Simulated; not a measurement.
## Cs on Rh(111): change of the work function

Wanted: Δφ(θ) for Cs/Rh(111), starting from the fcc site.

Main program and level: unnamed code; plane-wave DFT, PBE, built-in PAW.

## Step 1: Set-up

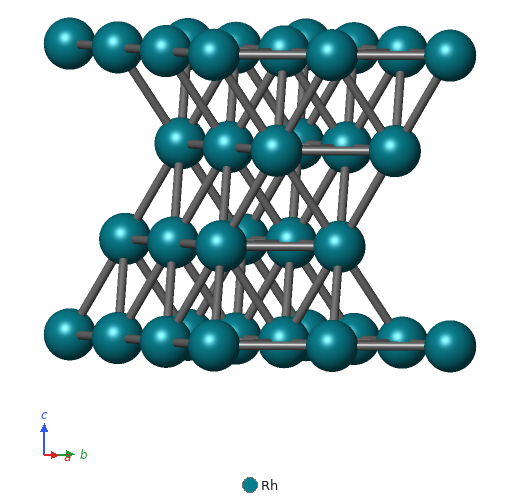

The cell as given, from the side, with the c axis up (rhodium blue). 3×2×1 cells are drawn. Some periodic images of atoms are drawn too.

The cell holds 4 atoms: 4 Rh. Its edges and angles: a = 2.687 Å, b = 2.687 Å, c = 24.582 Å, α = 90.0°, β = 90.0°, γ = 60.0°. Vacuum lies along c.

## Step 2: The clean slab

The bare slab comes first, as the zero from which every change is counted. The two lowest layers are held at bulk places and the upper ones relax. The dipole correction removes the false field that a one-sided slab makes across the periodic vacuum, so each face gets a flat vacuum level of its own.

Input file input.yaml:

```yaml
crystal:
  lattice:
    - [2.6870057685, 0.0, 0.0]
    - [1.3435028843, 2.3270152556, 0.0]
    - [0.0, 0.0, 24.5817930688]
  atoms:
    - { symbol: Rh, position: [0.0, 0.0, 0.3661246344] }
    - { symbol: Rh, position: [0.3333333333, 0.3333333333, 0.4553748781] }
    - { symbol: Rh, position: [0.6666666667, 0.6666666667, 0.5446251219] }
    - { symbol: Rh, position: [0.0, 0.0, 0.6338753656] }
kpoints:
  mp_grid: { grid: [12, 12, 1] }
hamiltonian:
  xc: pbe
scf:
  occupations: { method: fermi_dirac, width: 0.1 }
  convergence: { dr2_threshold: 1.0e-08 }
efield:
  axis: 3
  dipole_correction: true
  ramp_position: 0.97
  ramp_width: 0.06
relax:
  f_tol: 0.02
  max_steps: 60
  constraints: [{ sites: [0, 1] }]
output:
  write_potential: true
  write_density: true
  volumetric_format: npy
```

On the command line:

```sh
dft run input.yaml --threads 4 --pin off --max-ram 16384MiB --backend cpu --events-out ev --progress --plain --runs-dir out
```

Numbers of over 12 decimals in the logs are rounded to 6 here.

What it wrote:

```text
Engine: dft, aarch64-unknown-linux-gnu
Pseudopotentials: kind: paw
Pseudopotential: Rh, paw, valence charge 17, recommended cutoff 420 eV (normal), Rh.paw
Functional definition: PBE
  parameter kappa = 0.804
  parameter beta = 0.066725
  exchange = pbe_x(kappa = kappa, mu = beta*pi^2/3)
  correlation = pbe_c(beta = beta)
Crystal: 4 atoms, lattice volume = 153.703 Å³
Basis set: ecut = 420 eV, 3065 PW (Γ), exchange–correlation on 36×36×360 points (8 copies of the dense FFT grid, shifted against one another)
Bands: 41, of which v1, the nominal top of the filled ones, is band 34 counted from 1 (33 counted from 0)
Symmetry: 6 space group operations
k-points: 19 of 144 (time reversal used)
Non-local potential: Rh, projectors of the file, l = 0: 3, l = 1: 2, l = 2: 2, l = 3: 1
PAW form: soft (Blöchl's): semilocal exchange-correlation on the pseudo side does not see the compensation charge
PAW one-centre angular grid: Rh, 590 points (default); XC on 64 Gauss nodes
Initial density: superposition of atomic densities (neutral atoms: chi_scale 0, normalization atom), corrected by the library's trained network
Initial wavefunctions: pseudopotential atomic-orbital guess
Functional: x = pbe(κ = 0.804, μ = 0.219515), c = pbe(β = 0.066725)
SCF iter   1: F=—  HF=-25610.048058 eV  |F-HF|=—  |Δ(HF+E_count)|=         —  Δρ=3.00e-3  dr2=7.23e-3  ethr=1.77e-3  p=-0.000 e·Å  D=-1.92e-14 V/Å  ΔV_dip=0.00 eV  dr2_dipole=1.99e-7  V_vac-E_F(+/−)=4.98/4.98 eV  ⟨swp⟩=8.3  Hψ=3723  notcnv=0  defer=3
efield: sawtooth ramp at fractional position 0.9700 (set: `efield.ramp_position`, or a place that a band, a saddle search or an elastic batch's reference lends), width 0.0600; the density the first Hamiltonian is built on has a dipole p = -0.000 e·Å; the dipole correction subtracts the counter field D = -1.92e-14 V/Å, which shifts the + side's vacuum level by +0.00 eV against the − side's; the planar-averaged density in the ramp window peaks in size at 3.7e-6 e/Å³
preconditioner: auto → LDOS  [metal: Δε(μ)=0.005 eV  Ē_g=5.586 eV  σ=0.100 eV  W_gap=0.01  n_scr=18 (ndim 8)  ℏωp=18.0 eV  f_vac=0.588  D(μ)=6.30/eV (n_scr^D=38)  β→1.0]
SCF iter   2: F=—  HF=-25610.050255 eV  |F-HF|=—  |Δ(HF+E_count)|=   2.20e-3  Δρ=1.42e-3  dr2=2.83e-3  ethr=1.06e-5  p=0.000 e·Å  D=2.16e-5 V/Å  ΔV_dip=-0.00 eV  dr2_dipole=2.84e-7  V_vac-E_F(+/−)=5.18/5.18 eV  ⟨swp⟩=3.2  Hψ=1977  notcnv=0  defer=5
SCF iter   3: F=—  HF=-25610.049790 eV  |F-HF|=—  |Δ(HF+E_count)|=   4.66e-4  Δρ=6.39e-4  dr2=1.01e-3  ethr=4.16e-6  p=0.000 e·Å  D=7.89e-6 V/Å  ΔV_dip=-0.00 eV  dr2_dipole=2.56e-8  V_vac-E_F(+/−)=5.16/5.16 eV  ⟨swp⟩=3.1  Hψ=1662  notcnv=0  defer=5
SCF iter   4: F=—  HF=-25610.049607 eV  |F-HF|=—  |Δ(HF+E_count)|=   1.82e-4  Δρ=2.42e-4  dr2=8.22e-5  ethr=1.49e-6  p=0.000 e·Å  D=4.71e-6 V/Å  ΔV_dip=-0.00 eV  dr2_dipole=6.13e-10  V_vac-E_F(+/−)=5.17/5.17 eV  ⟨swp⟩=2.0  Hψ=1119  notcnv=0  defer=5
SCF iter   5: F=—  HF=-25610.049591 eV  |F-HF|=—  |Δ(HF+E_count)|=   1.68e-5  Δρ=6.97e-5  dr2=8.06e-6  ethr=1.21e-7  p=0.000 e·Å  D=3.22e-6 V/Å  ΔV_dip=-0.00 eV  dr2_dipole=2.45e-10  V_vac-E_F(+/−)=5.17/5.17 eV  ⟨swp⟩=2.5  Hψ=1423  notcnv=0  defer=5
SCF iter   6: F=—  HF=-25610.049590 eV  |F-HF|=—  |Δ(HF+E_count)|=   6.64e-7  Δρ=1.34e-5  dr2=5.18e-7  ethr=1.18e-8  p=0.000 e·Å  D=1.21e-6 V/Å  ΔV_dip=-0.00 eV  dr2_dipole=9.29e-12  V_vac-E_F(+/−)=5.17/5.17 eV  ⟨swp⟩=2.1  Hψ=1270  notcnv=0  defer=5
SCF iter   7: F=—  HF=-25610.049590 eV  |F-HF|=—  |Δ(HF+E_count)|=   2.79e-7  Δρ=5.14e-6  dr2=1.23e-7  ethr=7.62e-10  p=0.000 e·Å  D=5.79e-7 V/Å  ΔV_dip=-0.00 eV  dr2_dipole=1.73e-12  V_vac-E_F(+/−)=5.17/5.17 eV  ⟨swp⟩=3.3  Hψ=1732  notcnv=0  defer=5
SCF iter   8: F=—  HF=-25610.049590 eV  |F-HF|=—  |Δ(HF+E_count)|=   5.12e-8  Δρ=1.84e-6  dr2=1.43e-8  ethr=1.82e-10  p=0.000 e·Å  D=2.16e-7 V/Å  ΔV_dip=-0.00 eV  dr2_dipole=2.19e-13  V_vac-E_F(+/−)=5.17/5.17 eV  ⟨swp⟩=2.2  Hψ=975  notcnv=0  defer=5
SCF iter   9: F=-25610.049590 eV  HF=-25610.049590 eV  |F-HF|=2.91e-9  |Δ(HF+E_count)|=   5.47e-9  Δρ=5.56e-7  dr2=7.73e-10  ethr=1.47e-11  p=0.000 e·Å  D=8.59e-8 V/Å  ΔV_dip=-0.00 eV  dr2_dipole=7.15e-13  V_vac-E_F(+/−)=5.17/5.17 eV  ⟨swp⟩=9.8  Hψ=5462  notcnv=0
SCF 1 converged in 9 iterations: F = -25610.049590 eV  dr2 = 7.73e-10
  greatest PAW one-centre occupation: 1.000 electrons in one spin orbital (limit 2), on the Rh atom at site 2 (counted from 0), in its partial waves of l = 0
relax step   1: F+E_penalty+E_count = -25610.04959025 eV  Δ(F+E_penalty+E_count) = +0.000e0 eV  max|allowed force component| = 3.499e-2 eV/Å  Δτ_max = 0.0000 Å  (9 SCF iters, accepted)
Initial density: handed on by an earlier stage of this run
Initial wavefunctions: those handed on with the density
iter 1 solved again at ethr=2.02e-5 eV; its pass at ethr=3.10e-3 eV (dr2=1.37e-2 eV) is discarded
SCF iter   1: F=—  HF=-25610.049956 eV  |F-HF|=—  |Δ(HF+E_count)|=         —  Δρ=1.41e-3  dr2=1.32e-2  ethr=2.02e-5  p=-0.000 e·Å  D=-1.72e-8 V/Å  ΔV_dip=0.00 eV  dr2_dipole=4.55e-3  V_vac-E_F(+/−)=5.17/5.17 eV  ⟨swp⟩=1.3  Hψ=2099  notcnv=0  defer=5
efield: sawtooth ramp at fractional position 0.9700 (set: `efield.ramp_position`, or a place that a band, a saddle search or an elastic batch's reference lends), width 0.0600; the density the first Hamiltonian is built on has a dipole p = -0.000 e·Å; the dipole correction subtracts the counter field D = -1.72e-8 V/Å, which shifts the + side's vacuum level by +0.00 eV against the − side's; the planar-averaged density in the ramp window peaks in size at 1.1e-6 e/Å³
preconditioner: auto → LDOS  [metal: Δε(μ)=0.011 eV  Ē_g=5.583 eV  σ=0.100 eV  W_gap=0.03  n_scr=18 (ndim 8)  ℏωp=18.0 eV  f_vac=0.589  D(μ)=6.28/eV (n_scr^D=38)  β→1.0]
SCF iter   2: F=—  HF=-25610.049812 eV  |F-HF|=—  |Δ(HF+E_count)|=   1.45e-4  Δρ=5.73e-4  dr2=4.48e-4  ethr=1.95e-5  p=-0.000 e·Å  D=-7.30e-5 V/Å  ΔV_dip=0.00 eV  dr2_dipole=6.02e-5  V_vac-E_F(+/−)=5.17/5.17 eV  ⟨swp⟩=1.3  Hψ=785  notcnv=0  defer=5
SCF iter   3: F=—  HF=-25610.049720 eV  |F-HF|=—  |Δ(HF+E_count)|=   9.20e-5  Δρ=3.44e-4  dr2=2.78e-4  ethr=6.58e-7  p=0.000 e·Å  D=3.36e-4 V/Å  ΔV_dip=-0.01 eV  dr2_dipole=5.68e-5  V_vac-E_F(+/−)=5.16/5.17 eV  ⟨swp⟩=3.8  Hψ=1937  notcnv=0  defer=5
SCF iter   4: F=—  HF=-25610.049680 eV  |F-HF|=—  |Δ(HF+E_count)|=   4.00e-5  Δρ=4.06e-5  dr2=4.97e-6  ethr=4.09e-7  p=0.000 e·Å  D=1.14e-4 V/Å  ΔV_dip=-0.00 eV  dr2_dipole=1.06e-8  V_vac-E_F(+/−)=5.17/5.17 eV  ⟨swp⟩=2.0  Hψ=1120  notcnv=0  defer=5
SCF iter   5: F=—  HF=-25610.049673 eV  |F-HF|=—  |Δ(HF+E_count)|=   6.23e-6  Δρ=1.60e-5  dr2=7.23e-7  ethr=7.30e-9  p=0.000 e·Å  D=1.16e-4 V/Å  ΔV_dip=-0.00 eV  dr2_dipole=1.40e-8  V_vac-E_F(+/−)=5.17/5.17 eV  ⟨swp⟩=3.6  Hψ=1778  notcnv=0  defer=5
SCF iter   6: F=—  HF=-25610.049674 eV  |F-HF|=—  |Δ(HF+E_count)|=   4.90e-7  Δρ=5.88e-6  dr2=1.11e-7  ethr=1.06e-9  p=0.000 e·Å  D=1.19e-4 V/Å  ΔV_dip=-0.00 eV  dr2_dipole=8.70e-9  V_vac-E_F(+/−)=5.17/5.17 eV  ⟨swp⟩=2.1  Hψ=1053  notcnv=0  defer=5
SCF iter   7: F=-25610.049674 eV  HF=-25610.049674 eV  |F-HF|=3.74e-8  |Δ(HF+E_count)|=   1.26e-7  Δρ=1.67e-6  dr2=5.94e-9  ethr=1.47e-11  p=0.000 e·Å  D=1.18e-4 V/Å  ΔV_dip=-0.00 eV  dr2_dipole=2.05e-11  V_vac-E_F(+/−)=5.17/5.17 eV  ⟨swp⟩=8.8  Hψ=6148  notcnv=0
SCF 2 converged in 7 iterations: F = -25610.049674 eV  dr2 = 5.94e-9
relax step   2: F+E_penalty+E_count = -25610.04967410 eV  Δ(F+E_penalty+E_count) = -8.384e-5 eV  max|allowed force component| = 2.244e-2 eV/Å  Δτ_max = 0.0127 Å  (7 SCF iters, accepted)
SCF iter   1: F=—  HF=-25610.049763 eV  |F-HF|=—  |Δ(HF+E_count)|=         —  Δρ=5.17e-4  dr2=1.81e-3  ethr=2.64e-5  p=0.000 e·Å  D=1.18e-4 V/Å  ΔV_dip=-0.00 eV  dr2_dipole=6.21e-4  V_vac-E_F(+/−)=5.17/5.17 eV  ⟨swp⟩=2.1  Hψ=1238  notcnv=0  defer=5
efield: sawtooth ramp at fractional position 0.9700 (set: `efield.ramp_position`, or a place that a band, a saddle search or an elastic batch's reference lends), width 0.0600; the density the first Hamiltonian is built on has a dipole p = 0.000 e·Å; the dipole correction subtracts the counter field D = 1.18e-4 V/Å, which shifts the + side's vacuum level by -0.00 eV against the − side's; the planar-averaged density in the ramp window peaks in size at 9.0e-7 e/Å³
preconditioner: auto → LDOS  [metal: Δε(μ)=0.011 eV  Ē_g=5.578 eV  σ=0.100 eV  W_gap=0.03  n_scr=18 (ndim 8)  ℏωp=18.0 eV  f_vac=0.589  D(μ)=6.28/eV (n_scr^D=38)  β→1.0]
SCF iter   2: F=—  HF=-25610.049743 eV  |F-HF|=—  |Δ(HF+E_count)|=   2.08e-5  Δρ=1.96e-4  dr2=5.12e-5  ethr=2.66e-6  p=0.000 e·Å  D=1.57e-4 V/Å  ΔV_dip=-0.00 eV  dr2_dipole=7.88e-6  V_vac-E_F(+/−)=5.17/5.17 eV  ⟨swp⟩=1.2  Hψ=936  notcnv=0  defer=5
SCF iter   3: F=—  HF=-25610.049729 eV  |F-HF|=—  |Δ(HF+E_count)|=   1.37e-5  Δρ=1.13e-4  dr2=3.33e-5  ethr=7.53e-8  p=0.000 e·Å  D=2.72e-6 V/Å  ΔV_dip=-0.00 eV  dr2_dipole=7.51e-6  V_vac-E_F(+/−)=5.17/5.17 eV  ⟨swp⟩=3.4  Hψ=1737  notcnv=0  defer=5
SCF iter   4: F=—  HF=-25610.049724 eV  |F-HF|=—  |Δ(HF+E_count)|=   4.52e-6  Δρ=1.39e-5  dr2=6.45e-7  ethr=4.89e-8  p=0.000 e·Å  D=7.60e-5 V/Å  ΔV_dip=-0.00 eV  dr2_dipole=1.24e-8  V_vac-E_F(+/−)=5.17/5.17 eV  ⟨swp⟩=2.0  Hψ=1111  notcnv=0  defer=5
SCF iter   5: F=—  HF=-25610.049722 eV  |F-HF|=—  |Δ(HF+E_count)|=   2.95e-6  Δρ=5.64e-6  dr2=9.33e-8  ethr=9.48e-10  p=0.000 e·Å  D=7.48e-5 V/Å  ΔV_dip=-0.00 eV  dr2_dipole=3.73e-9  V_vac-E_F(+/−)=5.17/5.17 eV  ⟨swp⟩=3.6  Hψ=1645  notcnv=0  defer=5
SCF iter   6: F=—  HF=-25610.049722 eV  |F-HF|=—  |Δ(HF+E_count)|=   1.30e-7  Δρ=1.95e-6  dr2=1.17e-8  ethr=1.37e-10  p=0.000 e·Å  D=7.30e-5 V/Å  ΔV_dip=-0.00 eV  dr2_dipole=7.61e-10  V_vac-E_F(+/−)=5.17/5.17 eV  ⟨swp⟩=2.2  Hψ=1093  notcnv=0  defer=5
SCF iter   7: F=-25610.049722 eV  HF=-25610.049722 eV  |F-HF|=9.63e-9  |Δ(HF+E_count)|=   1.96e-8  Δρ=6.17e-7  dr2=1.05e-9  ethr=1.47e-11  p=0.000 e·Å  D=7.30e-5 V/Å  ΔV_dip=-0.00 eV  dr2_dipole=6.42e-13  V_vac-E_F(+/−)=5.17/5.17 eV  ⟨swp⟩=9.8  Hψ=5444  notcnv=0
SCF 3 converged in 7 iterations: F = -25610.049722 eV  dr2 = 1.05e-9
relax step   3: F+E_penalty+E_count = -25610.04972167 eV  Δ(F+E_penalty+E_count) = -4.757e-5 eV  max|allowed force component| = 3.975e-4 eV/Å  Δτ_max = 0.0047 Å  (7 SCF iters, accepted)
NSCF: frozen V_eff on 19 k-points
the band table was solved once a step of the walk had ended and its energy, with any forces and stress, was formed, with the checks that follow a solve (3909 applications of the Hamiltonian). They found nothing against the state; the energy, forces and stress were not computed again (output.eigenvalues in the input reference)
WARN: The output density's exchange-correlation potential varies sharply where the density is thin. Do not read a vacuum level from v_tot or v_xc, or from such a field of the output density. On a cell that repeats whose density bears no net charge and no dipole along the vacuum's axis use v_es (v_loc + v_h of the components); under efield.dipole_correction with no amplitude use v_es + v_field, which holds any externa [...]
SCF converged after 7 iterations
Free energy (F): -25610.049722 eV
Harris-Foulkes:  -25610.049722 eV  (|F-HF|=9.63e-9)
Internal energy: -25609.837670 eV  (E = F + TS)
E sigma→0 (E₀):  -25609.943696 eV
Entropy (-TS):   -0.212052 eV (-53.013 meV/atom)
Fermi energy:    4.706112 eV
Dipole field:    D = 0.000072 V/Å  (p = 0.000061 e·Å, saw-weighted, corrected)
Work function:   Φ+ = 5.1674 eV   Φ− = 5.1692 eV
Levels:          The Fermi level and band energies are counted from a zero that moves with the ramp; work functions are not
--- Per-component energies (eV) ---
  E_band       = -1526.571688
  E_kinetic    = 2290.090185
  E_local      = -122491.003598  (includes V_loc(G=0)·N_el)
  E_nonlocal   = 1421.302643
  E_hartree    = 59724.727791
  E_xc         = -884.908045
  E_vxc        = -1110.509521  (∫ρ·V_xc dr)
  E_paw        = -14348.611587  (= ΣΔE_a)
  E_vpaw       = -1085.912723  (= ΣTr[D̂ρ^β])
  E_aug_tail   = 0.003404  (compensation charges beyond the density's cutoff)
  E_efield     = 0.000000  (sawtooth field / dipole correction)
  E_vefield    = 0.000014  (∫n·V_field dr)
  E_ewald      = 48678.561538
  E_smearing   = -0.212052  (= −TS)
  E_closure    = -0.000000  (closes the sum)
  Σ components = -25610.049722   (vs F -25610.049722, Δ=0.00e0)
--- Forces (eV/Å), atoms counted from 1 ---
  atom   1  Rh    -0.00000000     0.00000000     0.03097946
  atom   2  Rh    -0.00000000    -0.00000000    -0.03084720
  atom   3  Rh    -0.00000000     0.00000000    -0.00039750
  atom   4  Rh     0.00000000    -0.00000000     0.00027289
  max |Σ_I F_I| component: 7.64e-6 eV/Å
--- Band table (eV; the first three rows and the last of 19) ---
  k-point 0: bands = [... 30 lower, 2.7526, 3.6994, 3.6994, 3.9980, 3.9980, 4.7099, 4.7099, 4.8205, ... 3 higher]
  k-point 1: bands = [... 30 lower, 2.5536, 3.5756, 3.5774, 3.8488, 4.0260, 4.1381, 4.5315, 4.7073, ... 3 higher]
  k-point 2: bands = [... 30 lower, 2.9651, 3.0842, 3.3252, 3.5013, 3.8110, 4.0323, 4.6964, 5.0882, ... 3 higher]
  k-point 18: bands = [... 30 lower, 3.6443, 3.6486, 4.5244, 4.8653, 4.9521, 4.9529, 11.6585, 11.8523, ... 3 higher]
--- Relaxed structure (3 steps of the walk, 3 accepted, 0 SCFs on fresh bases) ---
  F+E_penalty+E_count = -25610.04972167 eV   max|allowed force component| = 3.975e-4 eV/Å
  atoms:
    - { symbol: Rh, position: [0.0, 0.0, 0.3661246344] }
    - { symbol: Rh, position: [0.333333, 0.333333, 0.455375] }
    - { symbol: Rh, position: [0.666667, 0.666667, 0.544472] }
    - { symbol: Rh, position: [0, 0, 0.633551] }
```

The job ended after 10 s (4 threads of Arm Neoverse V1, shared host; peak memory 0.46 GiB; 39 s of CPU time).

Relaxation path:

```
step  energy less that of the first step (eV)  largest force component (eV/Å)
   1                                   0.0000                          0.0350
   2                                  -0.0001                          0.0224
   3                                  -0.0001                          0.0004
```

Forces are held to the 6 operations that the run works with; a distortion that breaks them can't arise in this run.

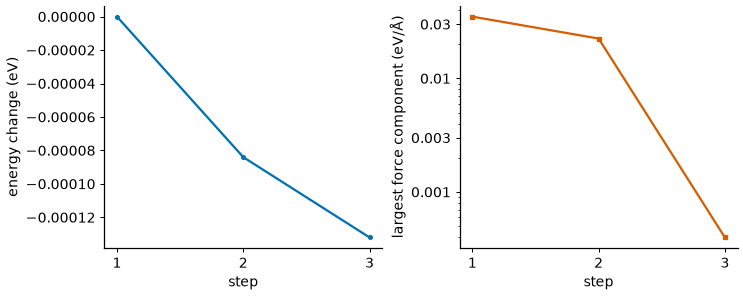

Energy and largest force along the relaxation.

Numbers from this step:

```
energy at zero smearing   : -25609.9437 eV
work function, upper face : 5.167 eV
dipole along the normal   : 6.10e-5 e·Å
```

Running mean over 2.194 Å of the planar mean; the ramp of the sawtooth is left out. Electron's electrostatic potential energy less the Fermi level against z:

```
z (Å)  electron's electrostatic potential energy less the Fermi level (eV)
    4                                                                 5.17
    6                                                                 5.10
    8                                                                -5.57
   10                                                                -13.1
   12                                                                -13.3
   14                                                                -13.2
   16                                                                -11.5
   18                                                                 4.85
   20                                                                 5.17
```

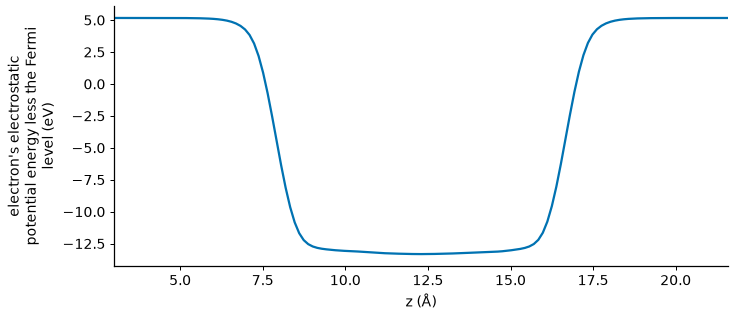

Electron's electrostatic potential energy less the Fermi level against z.

The relaxation took 3 steps and lowered the energy by 1.3e-4 eV; the largest force on the free atoms ends at 4.0e-4 eV/Å.

The work function of the upper face is 5.17 eV.

(Continued in part 2 of 3.)

[Logs are printed without paths, hosts, clocks, repeated set-up lines and the standing remarks that a program may print on its own settings, such as how far it seeks lower states.]

[Hosts, paths, dates, database ids (printed as entryN), source tags and the programs' standing remarks are cut or masked in the printed files.]

[Maps of the electrostatic potential energy from the program leave out the sawtooth potential of an applied field or a dipole correction, so their vacuum need not be flat; planar profiles and work functions include it.]
